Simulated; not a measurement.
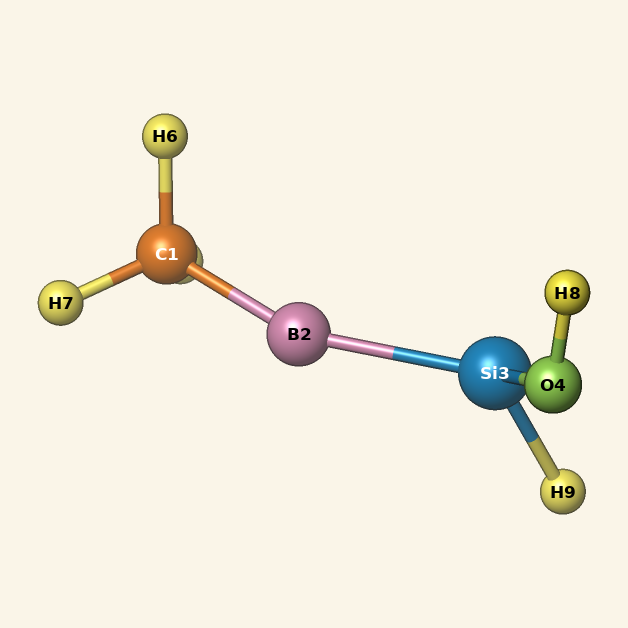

Si3 lies behind O4. The molecule seen a little off the O4–Si3 bond, O4 in front. Depth is shown by fading: the farther an atom, the more it takes the colour of the background. The computed structure is the end point of a PBE0-D4/def2-TZVP optimisation. No frequency run is at hand to confirm it as a minimum.

Q: What is the torsion angle H8–O4–Si3–B2? The sign is positive where the front bond must turn clockwise to cover the back bond.

A: −78°, synclinal (gauche).

Timing: the PBE0-D4/def2-TZVP run behind this (9 atoms in its input) took 36 s on 2 threads of Arm Neoverse V2. The host was shared, and the program was a development build.
